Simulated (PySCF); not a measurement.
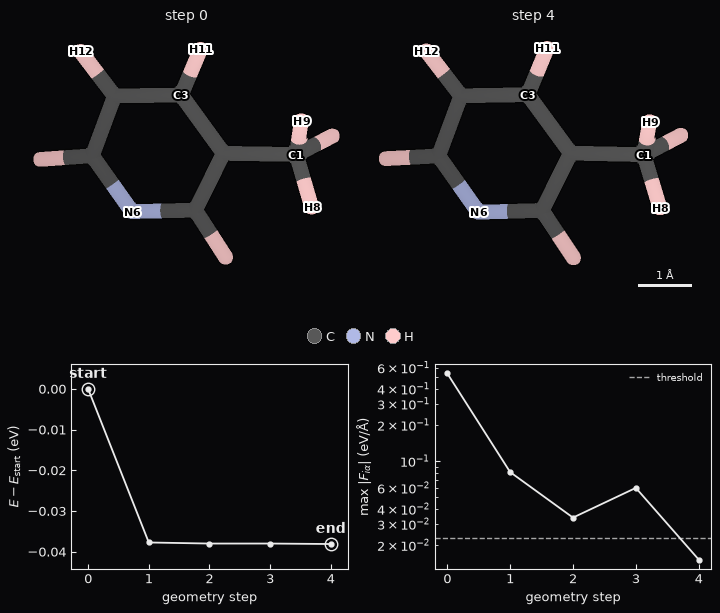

First and last geometry of a relaxation of C6H7N, with the history of the run. Style: stick. Shown at a tilt.

The start comes from GFN2-xTB.

Method: PBE0-D3(BJ)/def2-SVP geometry optimisation, gas phase (PySCF). 

**Did the run converge, and what did it change?**

It converged. The largest move after the best rigid fit is that of an H atom, 0.037 Å. By element the largest moves are H 0.037 Å, C 0.017 Å, N 0.017 Å. Among the contacts that change: C–H 1.082 → 1.096 Å, C–C 1.392 → 1.402 Å, C–N 1.320 → 1.328 Å. Over 4 geometry steps the energy falls by 0.038 eV. Largest force component: 0.54 eV/Å at the start, 0.015 eV/Å at the end.

Time and hardware: the PBE0-D3(BJ)/def2-SVP geometry optimisation behind this (14 atoms in its input) took 28 s on one thread (processor not recorded).
